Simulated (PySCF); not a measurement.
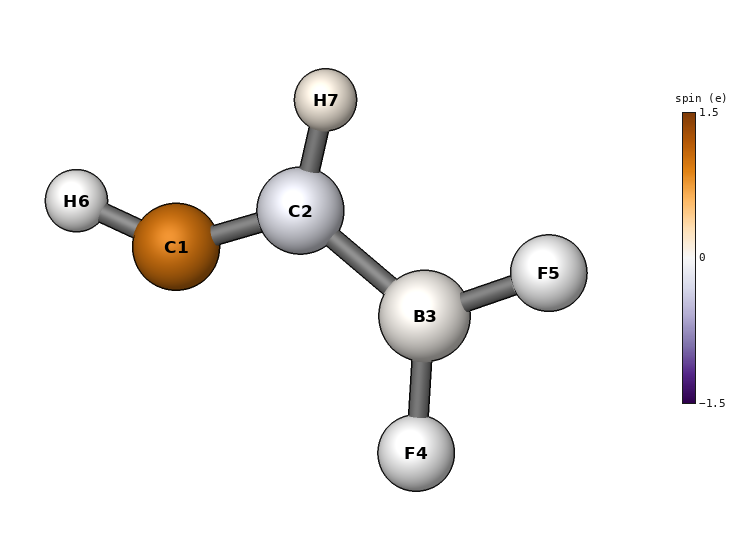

Atoms are coloured by their Mulliken spin populations. The species is neutral and a spin doublet. Computed geometry: GFN2-xTB optimisation. No frequency run is at hand to confirm it as a minimum. Level of theory: UKS B3LYP, pcH-1 on B C F H, non-relativistic (PySCF 2.14.0).

List the Mulliken spin populations.

```json
{"atom": "C1", "value (e)": "1.03"}
{"atom": "C2", "value (e)": "−0.17"}
{"atom": "B3", "value (e)": "0.04"}
{"atom": "F4", "value (e)": "0.00"}
{"atom": "F5", "value (e)": "0.00"}
{"atom": "H6", "value (e)": "0.01"}
{"atom": "H7", "value (e)": "0.10"}
```

Mulliken values depend strongly on the basis set. The geometry is semi-empirical. Around B such bond lengths and angles can be off by a tenth of an ångström or more and by several degrees, and values that hang on the shape move with them.

Cost: the PySCF run behind this (7 atoms in its input) needed 9.7 s of wall time on one thread (processor not recorded).
